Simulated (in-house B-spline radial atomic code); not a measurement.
System: Rg²⁺ (Z = 111, 109 electrons), configuration [Rn] 5f14 6d7 7s2 (high spin). Computed with an in-house B-spline radial code: scalar-relativistic (spin-free one-electron X2C) LDA (Slater, VWN5), spin-polarised, spherical fractional occupations, Fermi nucleus, basis-set limit. Radial functions and radii carry no picture-change correction.

Wanted: the number of electrons inside radius r (solid) and the radial density 4πr²ρ (dashed).

The count levels off at 109 electrons. Half of them lie within 0.311 bohr, 90 % within 1.24 bohr and 99 % within 2.63 bohr. The radial density has minima at 0.012, 0.055, 0.16 and 0.42 bohr, where the count stands at 2.0, 10.6, 30.6 and 63.6; these part the shells that the density resolves.

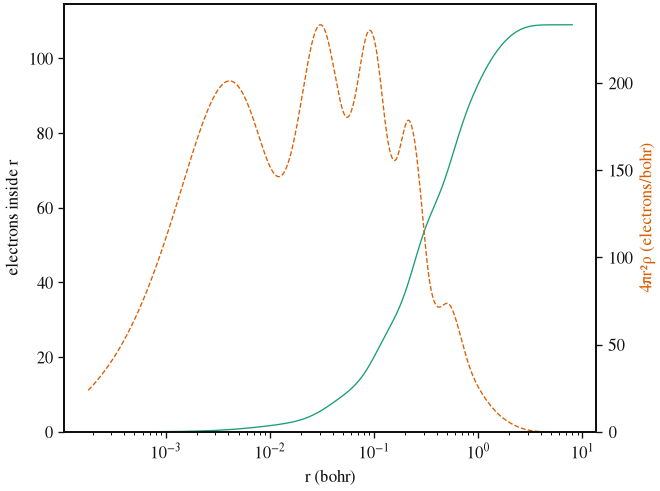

A run of the calculation behind this took 0.18 s on one thread (processor not recorded).
